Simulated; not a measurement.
**B on Cu(100): change of the work function**

Wanted: Δφ(θ) for B/Cu(100), starting from the top site.

Program: an electronic-structure code. Level of theory: plane-wave DFT, PBE-D3(BJ), built-in PAW, in the first sound run; inputs show where later runs differ. Results are calculated unless marked as measured.

### 1. The structure

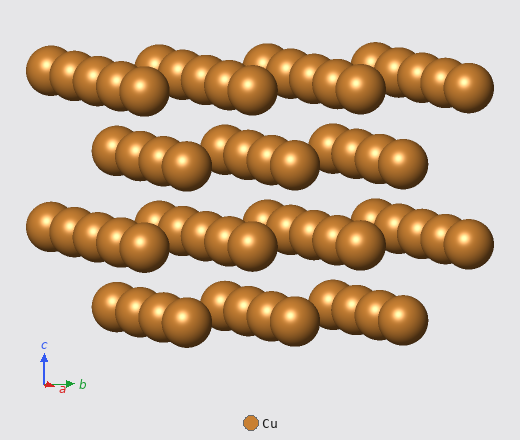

The cell as given, from the side, with the c axis up (copper orange). 4×3×1 cells are drawn. Some periodic images of atoms are drawn too.

The cell holds 4 atoms: 4 Cu. Its edges and angles: a = 2.553 Å, b = 2.553 Å, c = 23.415 Å, α = 90.0°, β = 90.0°, γ = 90.0°. Vacuum lies along c.

### 2. The clean slab

The bare slab comes first, as the zero from which every change is counted. The two lowest layers are held at bulk places and the upper ones relax. The dipole correction removes the false field that a one-sided slab makes across the periodic vacuum, so each face gets a flat vacuum level of its own.

The input, input.yaml:

```yaml
crystal:
  lattice:
    - [2.5526554801, 0.0, 0.0]
    - [0.0, 2.5526554801, 0.0]
    - [0.0, 0.0, 23.415]
  atoms:
    - { symbol: Cu, position: [0.5, 0.5, 0.3843689942] }
    - { symbol: Cu, position: [0.0, 0.0, 0.4614563314] }
    - { symbol: Cu, position: [0.5, 0.5, 0.5385436686] }
    - { symbol: Cu, position: [0.0, 0.0, 0.6156310058] }
kpoints:
  mp_grid: { grid: [12, 12, 1] }
hamiltonian:
  xc: pbe
  dispersion: d3bj
scf:
  occupations: { method: fermi_dirac, width: 0.1 }
  convergence: { dr2_threshold: 1.0e-08 }
efield:
  axis: 3
  dipole_correction: true
  ramp_position: 0.97
  ramp_width: 0.06
relax:
  f_tol: 0.02
  max_steps: 60
  constraints: [{ sites: [0, 1] }]
output:
  write_potential: true
  write_density: true
  volumetric_format: npy
```

Run with:

```
$ dft run input.yaml --threads 4 --pin off --max-ram 12288MiB --backend cpu --events-out ev --progress --plain --runs-dir out
```

Numbers of over 12 decimals in the logs are rounded to 6 here.

What it wrote:

```text
Engine: dft, aarch64-unknown-linux-gnu
Pseudopotentials: kind: paw
Pseudopotential: Cu, paw, valence charge 19, recommended cutoff 420 eV (normal), Cu.paw
Functional definition: PBE
  parameter kappa = 0.804
  parameter beta = 0.066725
  exchange = pbe_x(kappa = kappa, mu = beta*pi^2/3)
  correlation = pbe_c(beta = beta)
Crystal: 4 atoms, lattice volume = 152.573 Å³
Basis set: ecut = 420 eV, 3011 PW (Γ), exchange–correlation on 36×36×320 points (8 copies of the dense FFT grid, shifted against one another)
Bands: 46, of which v1, the nominal top of the filled ones, is band 38 counted from 1 (37 counted from 0)
Symmetry: 8 space group operations
k-points: 28 of 144
Non-local potential: Cu, projectors of the file, l = 0: 3, l = 1: 2, l = 2: 3, l = 3: 1
PAW form: soft (Blöchl's): semilocal exchange-correlation on the pseudo side does not see the compensation charge
PAW one-centre angular grid: Cu, 590 points (default); XC on 64 Gauss nodes
Initial density: superposition of atomic densities (neutral atoms: chi_scale 0, normalization atom), corrected by the library's trained network
Initial wavefunctions: pseudopotential atomic-orbital guess
Functional: x = pbe(κ = 0.804, μ = 0.219515), c = pbe(β = 0.066725)
SCF iter   1: F=—  HF=-26501.109666 eV  |F-HF|=—  |Δ(HF+E_count)|=         —  Δρ=1.44e-3  dr2=1.11e-2  ethr=1.77e-3  p=-0.000 e·Å  D=-7.17e-15 V/Å  ΔV_dip=0.00 eV  dr2_dipole=9.36e-9  V_vac-E_F(+/−)=4.49/4.49 eV  ⟨swp⟩=8.7  Hψ=5648  notcnv=0  defer=4
efield: sawtooth ramp at fractional position 0.9700 (set: `efield.ramp_position`, or a place that a band, a saddle search or an elastic batch's reference lends), width 0.0600; the density the first Hamiltonian is built on has a dipole p = -0.000 e·Å; the dipole correction subtracts the counter field D = -7.17e-15 V/Å, which shifts the + side's vacuum level by +0.00 eV against the − side's; the planar-averaged density in the ramp window peaks in size at 3.2e-5 e/Å³
preconditioner: auto → LDOS  [metal: Δε(μ)=0.060 eV  Ē_g=8.062 eV  σ=0.100 eV  W_gap=0.15  n_scr=18 (ndim 8)  ℏωp=19.9 eV  f_vac=0.639  D(μ)=1.29/eV (n_scr^D=8)  β→1.0]
SCF iter   2: F=—  HF=-26501.114584 eV  |F-HF|=—  |Δ(HF+E_count)|=   4.92e-3  Δρ=1.83e-3  dr2=4.23e-3  ethr=1.46e-5  p=-0.000 e·Å  D=-6.15e-6 V/Å  ΔV_dip=0.00 eV  dr2_dipole=9.00e-8  V_vac-E_F(+/−)=4.58/4.58 eV  ⟨swp⟩=2.9  Hψ=2867  notcnv=0  defer=39
SCF iter   3: F=—  HF=-26501.114288 eV  |F-HF|=—  |Δ(HF+E_count)|=   2.96e-4  Δρ=1.46e-3  dr2=1.64e-3  ethr=5.57e-6  p=-0.000 e·Å  D=-3.99e-5 V/Å  ΔV_dip=0.00 eV  dr2_dipole=2.09e-7  V_vac-E_F(+/−)=4.57/4.57 eV  ⟨swp⟩=2.5  Hψ=2210  notcnv=0  defer=39
SCF iter   4: F=—  HF=-26501.113862 eV  |F-HF|=—  |Δ(HF+E_count)|=   4.26e-4  Δρ=1.91e-4  dr2=1.24e-4  ethr=2.16e-6  p=0.000 e·Å  D=2.29e-5 V/Å  ΔV_dip=-0.00 eV  dr2_dipole=3.77e-9  V_vac-E_F(+/−)=4.57/4.57 eV  ⟨swp⟩=2.0  Hψ=1832  notcnv=0  defer=39
SCF iter   5: F=—  HF=-26501.113875 eV  |F-HF|=—  |Δ(HF+E_count)|=   1.21e-5  Δρ=1.10e-4  dr2=2.44e-5  ethr=1.63e-7  p=-0.000 e·Å  D=-1.13e-5 V/Å  ΔV_dip=0.00 eV  dr2_dipole=1.50e-9  V_vac-E_F(+/−)=4.58/4.58 eV  ⟨swp⟩=2.1  Hψ=1761  notcnv=0  defer=39
SCF iter   6: F=—  HF=-26501.113867 eV  |F-HF|=—  |Δ(HF+E_count)|=   7.22e-6  Δρ=1.05e-4  dr2=1.04e-5  ethr=3.21e-8  p=0.000 e·Å  D=2.18e-5 V/Å  ΔV_dip=-0.00 eV  dr2_dipole=1.21e-8  V_vac-E_F(+/−)=4.58/4.58 eV  ⟨swp⟩=2.0  Hψ=1843  notcnv=0  defer=39
SCF iter   7: F=—  HF=-26501.113862 eV  |F-HF|=—  |Δ(HF+E_count)|=   4.87e-6  Δρ=2.78e-5  dr2=8.10e-7  ethr=1.37e-8  p=0.000 e·Å  D=4.93e-6 V/Å  ΔV_dip=-0.00 eV  dr2_dipole=2.35e-11  V_vac-E_F(+/−)=4.58/4.58 eV  ⟨swp⟩=2.1  Hψ=1738  notcnv=0  defer=39
SCF iter   8: F=—  HF=-26501.113872 eV  |F-HF|=—  |Δ(HF+E_count)|=   9.89e-6  Δρ=2.02e-5  dr2=4.10e-7  ethr=1.07e-9  p=0.000 e·Å  D=3.52e-6 V/Å  ΔV_dip=-0.00 eV  dr2_dipole=2.39e-9  V_vac-E_F(+/−)=4.58/4.58 eV  ⟨swp⟩=2.0  Hψ=1851  notcnv=0  defer=39
SCF iter   9: F=—  HF=-26501.113872 eV  |F-HF|=—  |Δ(HF+E_count)|=   1.27e-7  Δρ=8.57e-6  dr2=8.09e-8  ethr=5.39e-10  p=0.000 e·Å  D=5.31e-7 V/Å  ΔV_dip=-0.00 eV  dr2_dipole=3.70e-10  V_vac-E_F(+/−)=4.58/4.58 eV  ⟨swp⟩=2.0  Hψ=1812  notcnv=0  defer=39
SCF iter  10: F=-26501.113872 eV  HF=-26501.113872 eV  |F-HF|=5.54e-8  |Δ(HF+E_count)|=   3.77e-8  Δρ=1.16e-6  dr2=1.63e-9  ethr=1.32e-11  p=0.000 e·Å  D=2.44e-7 V/Å  ΔV_dip=-0.00 eV  dr2_dipole=7.46e-12  V_vac-E_F(+/−)=4.58/4.58 eV  ⟨swp⟩=8.1  Hψ=9221  notcnv=0
SCF 1 converged in 10 iterations: F = -26501.113872 eV  dr2 = 1.63e-9
  greatest PAW one-centre occupation: 1.000 electrons in one spin orbital (limit 2), on the Cu atom at site 3 (counted from 0), in its partial waves of l = 0
relax step   1: F+E_penalty+E_count = -26501.11387245 eV  Δ(F+E_penalty+E_count) = +0.000e0 eV  max|allowed force component| = 2.534e-1 eV/Å  Δτ_max = 0.0000 Å  (10 SCF iters, accepted)
Initial density: handed on by an earlier stage of this run
Initial wavefunctions: those handed on with the density
iter 1 solved again at ethr=7.27e-6 eV; its pass at ethr=3.10e-3 eV (dr2=5.53e-3 eV) is discarded
SCF iter   1: F=—  HF=-26501.121704 eV  |F-HF|=—  |Δ(HF+E_count)|=         —  Δρ=2.40e-3  dr2=5.22e-3  ethr=7.27e-6  p=-0.000 e·Å  D=-1.22e-6 V/Å  ΔV_dip=0.00 eV  dr2_dipole=1.25e-4  V_vac-E_F(+/−)=4.58/4.58 eV  ⟨swp⟩=2.1  Hψ=4250  notcnv=0  defer=52
efield: sawtooth ramp at fractional position 0.9700 (set: `efield.ramp_position`, or a place that a band, a saddle search or an elastic batch's reference lends), width 0.0600; the density the first Hamiltonian is built on has a dipole p = -0.000 e·Å; the dipole correction subtracts the counter field D = -1.22e-6 V/Å, which shifts the + side's vacuum level by +0.00 eV against the − side's; the planar-averaged density in the ramp window peaks in size at 2.6e-5 e/Å³
preconditioner: auto → LDOS  [metal: Δε(μ)=0.117 eV  Ē_g=8.151 eV  σ=0.100 eV  W_gap=0.28  n_scr=18 (ndim 8)  ℏωp=19.9 eV  f_vac=0.640  D(μ)=1.27/eV (n_scr^D=8)  β→1.0]
SCF iter   2: F=—  HF=-26501.122266 eV  |F-HF|=—  |Δ(HF+E_count)|=   5.62e-4  Δρ=3.48e-3  dr2=1.17e-2  ethr=6.86e-6  p=-0.001 e·Å  D=-1.35e-3 V/Å  ΔV_dip=0.03 eV  dr2_dipole=1.55e-4  V_vac-E_F(+/−)=4.62/4.59 eV  ⟨swp⟩=2.1  Hψ=2365  notcnv=0  defer=52  recentre
SCF iter   3: F=—  HF=-26501.120575 eV  |F-HF|=—  |Δ(HF+E_count)|=   1.69e-3  Δρ=1.86e-3  dr2=3.69e-3  ethr=6.86e-6  p=0.000 e·Å  D=3.22e-4 V/Å  ΔV_dip=-0.01 eV  dr2_dipole=1.63e-4  V_vac-E_F(+/−)=4.57/4.58 eV  ⟨swp⟩=2.1  Hψ=2309  notcnv=0  defer=52
[...]
SCF iter   8: F=—  HF=-26501.119922 eV  |F-HF|=—  |Δ(HF+E_count)|=   4.53e-7  Δρ=9.23e-6  dr2=8.73e-8  ethr=4.12e-10  p=0.000 e·Å  D=4.10e-4 V/Å  ΔV_dip=-0.01 eV  dr2_dipole=3.58e-10  V_vac-E_F(+/−)=4.58/4.59 eV  ⟨swp⟩=2.0  Hψ=1816  notcnv=0  defer=52
SCF iter   9: F=-26501.119922 eV  HF=-26501.119922 eV  |F-HF|=4.94e-8  |Δ(HF+E_count)|=   4.88e-8  Δρ=2.32e-6  dr2=7.43e-9  ethr=1.32e-11  p=0.000 e·Å  D=4.11e-4 V/Å  ΔV_dip=-0.01 eV  dr2_dipole=3.58e-12  V_vac-E_F(+/−)=4.58/4.59 eV  ⟨swp⟩=8.1  Hψ=9170  notcnv=0
SCF 2 converged in 9 iterations: F = -26501.119922 eV  dr2 = 7.43e-9
  greatest PAW one-centre occupation: 1.000 electrons in one spin orbital (limit 2), on the Cu atom at site 0 (counted from 0), in its partial waves of l = 0
relax step   2: F+E_penalty+E_count = -26501.11992247 eV  Δ(F+E_penalty+E_count) = -6.050e-3 eV  max|allowed force component| = 1.592e-1 eV/Å  Δτ_max = 0.0354 Å  (9 SCF iters, accepted)
SCF iter   1: F=—  HF=-26501.127690 eV  |F-HF|=—  |Δ(HF+E_count)|=         —  Δρ=3.72e-3  dr2=1.34e-2  ethr=1.52e-4  p=0.000 e·Å  D=4.10e-4 V/Å  ΔV_dip=-0.01 eV  dr2_dipole=6.40e-4  V_vac-E_F(+/−)=4.57/4.58 eV  ⟨swp⟩=4.6  Hψ=3185  notcnv=0  defer=52
efield: sawtooth ramp at fractional position 0.9700 (set: `efield.ramp_position`, or a place that a band, a saddle search or an elastic batch's reference lends), width 0.0600; the density the first Hamiltonian is built on has a dipole p = 0.000 e·Å; the dipole correction subtracts the counter field D = 4.10e-4 V/Å, which shifts the + side's vacuum level by -0.01 eV against the − side's; the planar-averaged density in the ramp window peaks in size at 2.4e-5 e/Å³
preconditioner: auto → LDOS  [metal: Δε(μ)=0.152 eV  Ē_g=8.182 eV  σ=0.100 eV  W_gap=0.35  n_scr=18 (ndim 8)  ℏωp=19.9 eV  f_vac=0.641  D(μ)=1.27/eV (n_scr^D=8)  β→1.0]
SCF iter   2: F=—  HF=-26501.129189 eV  |F-HF|=—  |Δ(HF+E_count)|=   1.50e-3  Δρ=5.56e-3  dr2=2.96e-2  ethr=1.76e-5  p=-0.001 e·Å  D=-1.29e-3 V/Å  ΔV_dip=0.03 eV  dr2_dipole=1.09e-4  V_vac-E_F(+/−)=4.62/4.59 eV  ⟨swp⟩=2.5  Hψ=2730  notcnv=0  defer=52  recentre
SCF iter   3: F=—  HF=-26501.125052 eV  |F-HF|=—  |Δ(HF+E_count)|=   4.14e-3  Δρ=2.96e-3  dr2=9.06e-3  ethr=1.76e-5  p=0.001 e·Å  D=1.06e-3 V/Å  ΔV_dip=-0.02 eV  dr2_dipole=2.94e-4  V_vac-E_F(+/−)=4.56/4.58 eV  ⟨swp⟩=2.1  Hψ=2399  notcnv=0  defer=52
SCF iter   4: F=—  HF=-26501.123411 eV  |F-HF|=—  |Δ(HF+E_count)|=   1.64e-3  Δρ=2.29e-4  dr2=9.83e-5  ethr=1.19e-5  p=0.001 e·Å  D=8.94e-4 V/Å  ΔV_dip=-0.02 eV  dr2_dipole=1.93e-5  V_vac-E_F(+/−)=4.56/4.58 eV  ⟨swp⟩=2.0  Hψ=1880  notcnv=0  defer=52
SCF iter   5: F=—  HF=-26501.123415 eV  |F-HF|=—  |Δ(HF+E_count)|=   4.03e-6  Δρ=2.58e-4  dr2=6.23e-5  ethr=1.29e-7  p=0.001 e·Å  D=1.04e-3 V/Å  ΔV_dip=-0.02 eV  dr2_dipole=1.09e-6  V_vac-E_F(+/−)=4.56/4.58 eV  ⟨swp⟩=3.1  Hψ=2637  notcnv=0  defer=52
SCF iter   6: F=—  HF=-26501.123417 eV  |F-HF|=—  |Δ(HF+E_count)|=   1.57e-6  Δρ=3.85e-5  dr2=1.78e-6  ethr=8.20e-8  p=0.001 e·Å  D=1.06e-3 V/Å  ΔV_dip=-0.02 eV  dr2_dipole=6.71e-8  V_vac-E_F(+/−)=4.56/4.58 eV  ⟨swp⟩=2.0  Hψ=1758  notcnv=0  defer=52
SCF iter   7: F=—  HF=-26501.123425 eV  |F-HF|=—  |Δ(HF+E_count)|=   8.73e-6  Δρ=4.56e-5  dr2=2.26e-6  ethr=2.35e-9  p=0.001 e·Å  D=1.05e-3 V/Å  ΔV_dip=-0.02 eV  dr2_dipole=9.17e-8  V_vac-E_F(+/−)=4.56/4.58 eV  ⟨swp⟩=2.4  Hψ=2300  notcnv=0  defer=52
SCF iter   8: F=—  HF=-26501.123426 eV  |F-HF|=—  |Δ(HF+E_count)|=   5.25e-7  Δρ=2.73e-5  dr2=7.78e-7  ethr=2.35e-9  p=0.001 e·Å  D=1.04e-3 V/Å  ΔV_dip=-0.02 eV  dr2_dipole=1.50e-8  V_vac-E_F(+/−)=4.56/4.58 eV  ⟨swp⟩=2.0  Hψ=1784  notcnv=0  defer=52
SCF iter   9: F=—  HF=-26501.123426 eV  |F-HF|=—  |Δ(HF+E_count)|=   2.54e-7  Δρ=3.89e-6  dr2=2.20e-8  ethr=1.02e-9  p=0.001 e·Å  D=1.04e-3 V/Å  ΔV_dip=-0.02 eV  dr2_dipole=9.32e-11  V_vac-E_F(+/−)=4.56/4.58 eV  ⟨swp⟩=2.0  Hψ=1760  notcnv=0  defer=52
SCF iter  10: F=—  HF=-26501.123426 eV  |F-HF|=—  |Δ(HF+E_count)|=   3.35e-8  Δρ=3.39e-6  dr2=1.20e-8  ethr=1.32e-11  p=0.001 e·Å  D=1.04e-3 V/Å  ΔV_dip=-0.02 eV  dr2_dipole=3.70e-10  V_vac-E_F(+/−)=4.56/4.58 eV  ⟨swp⟩=9.8  Hψ=8892  notcnv=0
SCF iter  11: F=-26501.123426 eV  HF=-26501.123426 eV  |F-HF|=3.86e-8  |Δ(HF+E_count)|=   7.62e-9  Δρ=1.40e-6  dr2=2.20e-9  ethr=1.32e-11  p=0.001 e·Å  D=1.04e-3 V/Å  ΔV_dip=-0.02 eV  dr2_dipole=6.82e-11  V_vac-E_F(+/−)=4.56/4.58 eV  ⟨swp⟩=8.9  Hψ=7792  notcnv=0
SCF 3 converged in 11 iterations: F = -26501.123426 eV  dr2 = 2.20e-9
relax step   3: F+E_penalty+E_count = -26501.12342614 eV  Δ(F+E_penalty+E_count) = -3.504e-3 eV  max|allowed force component| = 9.024e-3 eV/Å  Δτ_max = 0.0534 Å  (11 SCF iters, accepted)
NSCF: frozen V_eff on 28 k-points
the band table was solved once a step of the walk had ended and its energy, with any forces and stress, was formed, with the checks that follow a solve (7113 applications of the Hamiltonian). They found nothing against the state; the energy, forces and stress were not computed again (output.eigenvalues in the input reference)
WARN: The input density's exchange-correlation potential varies sharply where the density is thin. Do not read a vacuum level from v_tot or v_xc, or from such a field of the output density. On a cell that repeats whose density bears no net charge and no dipole along the vacuum's axis use v_es (v_loc + v_h of the components); under efield.dipole_correction with no amplitude use v_es + v_field, which holds any external [...]
SCF converged after 11 iterations
Free energy (F): -26501.123426 eV
Harris-Foulkes:  -26501.123426 eV  (|F-HF|=3.86e-8)
Internal energy: -26501.079518 eV  (E = F + TS)
E sigma→0 (E₀):  -26501.101472 eV
Entropy (-TS):   -0.043908 eV (-10.977 meV/atom)
Fermi energy:    2.079767 eV
Dipole field:    D = 0.001050 V/Å  (p = 0.000885 e·Å, saw-weighted, corrected)
Work function:   Φ+ = 4.5591 eV   Φ− = 4.5837 eV
Levels:          The Fermi level and band energies are counted from a zero that moves with the ramp; work functions are not
--- Per-component energies (eV) ---
  E_band       = -2538.255495
  E_kinetic    = 1198.989622
  E_local      = -171112.416809  (includes V_loc(G=0)·N_el)
  E_nonlocal   = 1566.499616
  E_hartree    = 84043.484846
  E_xc         = -355.524106
  E_vxc        = -458.531893  (∫ρ·V_xc dr)
  E_paw        = -6658.193942  (= ΣΔE_a)
  E_vpaw       = -1819.763539  (= ΣTr[D̂ρ^β])
  E_aug_tail   = 0.001126  (compensation charges beyond the density's cutoff)
  E_efield     = 0.000000  (sawtooth field / dipole correction)
  E_vefield    = 0.002244  (∫n·V_field dr)
  E_ewald      = 64817.718191
  E_disp       = -1.638064  (pairwise vdW)
  E_smearing   = -0.043908  (= −TS)
  E_closure    = -0.000000  (closes the sum)
  Σ components = -26501.123426   (vs F -26501.123426, Δ=0.00e0)
--- Forces (eV/Å), atoms counted from 1 ---
  atom   1  Cu     0.00000000     0.00000000     0.25023859
  atom   2  Cu     0.00000000     0.00000000    -0.25096754
  atom   3  Cu     0.00000000     0.00000000    -0.00827232
  atom   4  Cu     0.00000000     0.00000000     0.00902389
  max |Σ_I F_I| component: 2.26e-5 eV/Å
--- Band table (eV; the first three rows and the last of 28) ---
  k-point 0: bands = [... 34 lower, 0.3847, 0.6069, 0.6489, 0.6496, 0.6496, 1.6642, 3.3081, 6.4659, ... 4 higher]
  k-point 1: bands = [... 34 lower, 0.4556, 0.5069, 0.5398, 0.6039, 0.6807, 1.9486, 3.6394, 6.6210, ... 4 higher]
  k-point 2: bands = [... 34 lower, 0.4498, 0.4813, 0.5535, 0.6277, 0.6767, 2.5887, 4.4505, 7.0838, ... 4 higher]
  k-point 27: bands = [... 34 lower, 0.9842, 1.0291, 4.4718, 4.4718, 6.7788, 6.7788, 9.4959, 9.5078, ... 4 higher]
--- Relaxed structure (3 steps of the walk, 3 accepted, 0 SCFs on fresh bases) ---
  F+E_penalty+E_count = -26501.12342614 eV   max|allowed force component| = 9.024e-3 eV/Å
  atoms:
    - { symbol: Cu, position: [0.5, 0.5, 0.384369] }
    - { symbol: Cu, position: [0.0, 0.0, 0.461456] }
    - { symbol: Cu, position: [0.5, 0.5, 0.537531] }
    - { symbol: Cu, position: [0, 0.0, 0.611841] }
```

The job ended after 19 s (4 threads of Arm Neoverse V2, shared host; peak memory 0.5 GiB; 74 s of CPU time).

Relaxation path:

| step | energy less that of the first step (eV) | largest force component (eV/Å) |
| --- | --- | --- |
| 1 | 0.0000 | 0.2534 |
| 2 | -0.0060 | 0.1592 |
| 3 | -0.0096 | 0.0090 |

The run keeps the 8 symmetry operations that it works with, so distortions that break them were not tested.

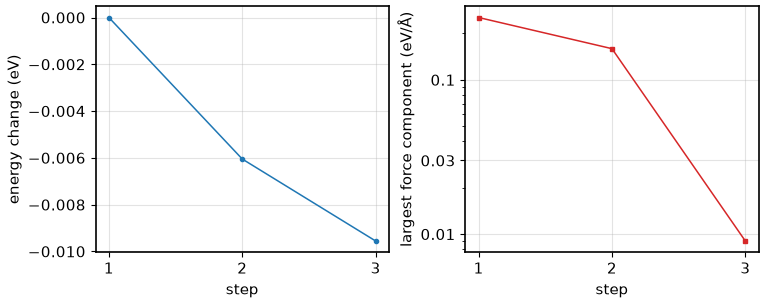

Energy and largest force along the relaxation.

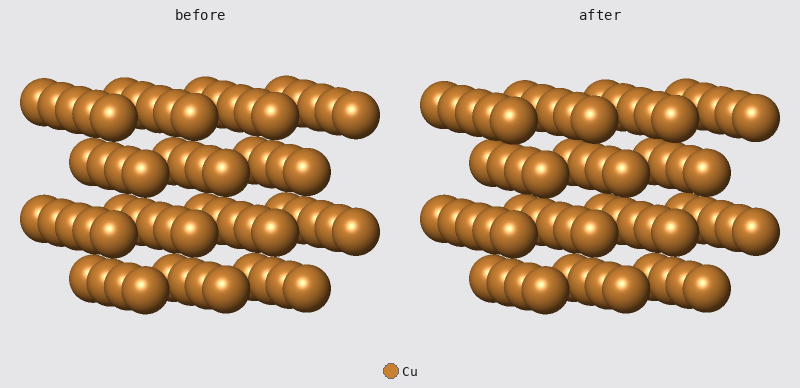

The structure before and after the relaxation, drawn at the same scale.

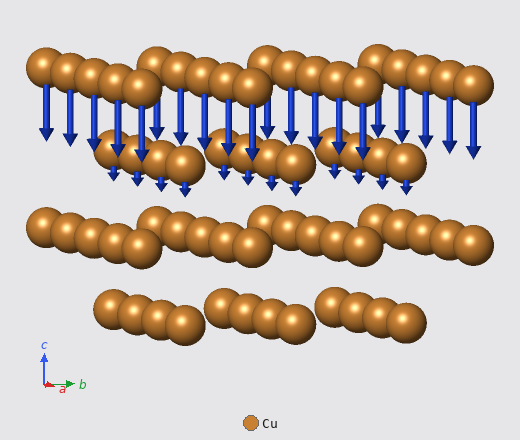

Displacements in the relaxation, exaggerated; the longest in the cell stands for 0.09 Å. 4×3×1 cells are drawn. Some periodic images of atoms are drawn too.

The atoms that moved most (Å):

| atom | dx | dy | dz | length |
| --- | --- | --- | --- | --- |
| Cu4 | 0.000 | 0.000 | -0.089 | 0.089 |
| Cu3 | 0.000 | 0.000 | -0.024 | 0.024 |

Final coordinates:

```cif
data_structure
_symmetry_space_group_name_H-M 'P 1'
_symmetry_Int_Tables_number 1
_cell_length_a 2.5527
_cell_length_b 2.5527
_cell_length_c 23.4150
_cell_angle_alpha 90.000
_cell_angle_beta 90.000
_cell_angle_gamma 90.000
_cell_volume 152.57
loop_
_atom_site_label
_atom_site_type_symbol
_atom_site_fract_x
_atom_site_fract_y
_atom_site_fract_z
_atom_site_occupancy
Cu1 Cu 0.50000 0.50000 0.38437 1
Cu2 Cu 0.00000 0.00000 0.46146 1
Cu3 Cu 0.50000 0.50000 0.53753 1
Cu4 Cu 0.00000 0.00000 0.61184 1
```

This step gave:

| Quantity | Value |
| --- | --- |
| energy at zero smearing | -26501.1015 eV |
| work function, upper face | 4.559 eV |
| work function, lower face | 4.584 eV |
| dipole along the normal | 8.85e-4 e·Å |
| step between the vacuum levels | -0.02461 eV |

Running mean over 1.805 Å of the planar mean; the ramp of the sawtooth is left out. Table of electron's electrostatic potential energy less the Fermi level by z:

| z (Å) | electron's electrostatic potential energy less the Fermi level (eV) |
| --- | --- |
| 3 | 4.58 |
| 4 | 4.58 |
| 5 | 4.58 |
| 6 | 4.55 |
| 7 | 4.10 |
| 8 | -1.44 |
| 9 | -8.30 |
| 10 | -8.73 |
| 11 | -8.92 |
| 12 | -9.06 |
| 13 | -9.24 |
| 14 | -8.96 |
| 15 | -4.72 |
| 16 | 3.42 |
| 17 | 4.47 |
| 18 | 4.55 |
| 19 | 4.56 |
| 20 | 4.56 |

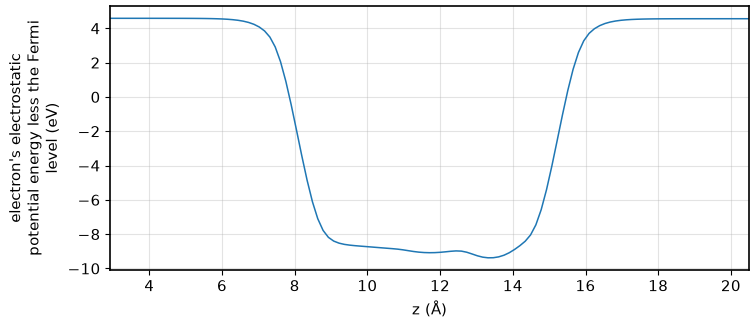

Electron's electrostatic potential energy less the Fermi level against z.

The relaxation took 3 steps and lowered the energy by 0.0096 eV; the largest force on the free atoms ends at 0.0090 eV/Å.

The work function of the upper face is 4.56 eV.

(Part 1 of 5 ends here.)

[Logs are printed without paths, hosts, clocks, repeated set-up lines and the standing remarks that a program may print on its own settings, such as how far it seeks lower states.]

[Hosts, paths, dates, database ids (printed as entryN), source tags and the programs' standing remarks are cut or masked in the printed files.]

[Maps of the electrostatic potential energy from the program leave out the sawtooth potential of an applied field or a dipole correction, so their vacuum need not be flat; planar profiles and work functions include it.]
